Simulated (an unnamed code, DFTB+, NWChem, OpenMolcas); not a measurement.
**Loss of H2: C4H6 → C4H4 + H2**

Species: C4H6 `C1C2CC12`, singlet; C4H4 (1-buten-3-yne) `C#CC=C`, singlet; H2 (hydrogen), singlet. This is a balance of energies; it says nothing on the path, which may need atoms to shift.

Shapes, held fixed at every level: PBE0-D4/def2-TZVP. Programs: DFTB+ 25.1, NWChem 7.3.0, OpenMolcas 26.06. The zero-point and thermal change to 298 K, harmonic and unscaled (PBE0-D4/def2-TZVP), is -29.9 kJ/mol.

```tsv
level	kind	ΔH(298 K) (kJ/mol)
DFTB2-D4	semi-empirical	+119.4
HF/STO-3G	Hartree–Fock	+183.4
HF/3-21G	Hartree–Fock	-14.6
HF/def2-SVP	Hartree–Fock	+68.8
B3LYP/6-31G* (Cartesian functions)	global hybrid	+71.6
PBE0/def2-SVP	global hybrid	+142.1
```

PBE0/def2-SVP gives ΔH(298 K) = +142.1 kJ/mol; the levels span -14.6 to +183.4. They disagree on the sign: 5 of 6 are positive. The median of the levels is +95.5. No measured value is set beside it here. Rows in sets without polarisation functions are far from converged.

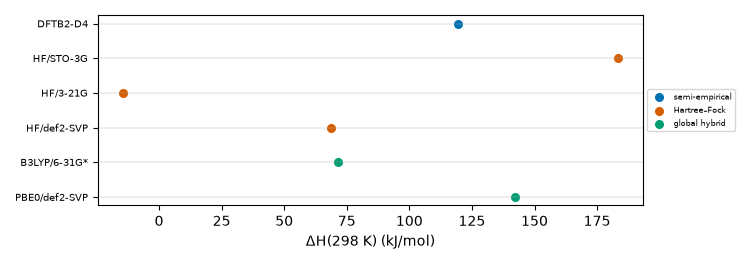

The values of the table, level by level.
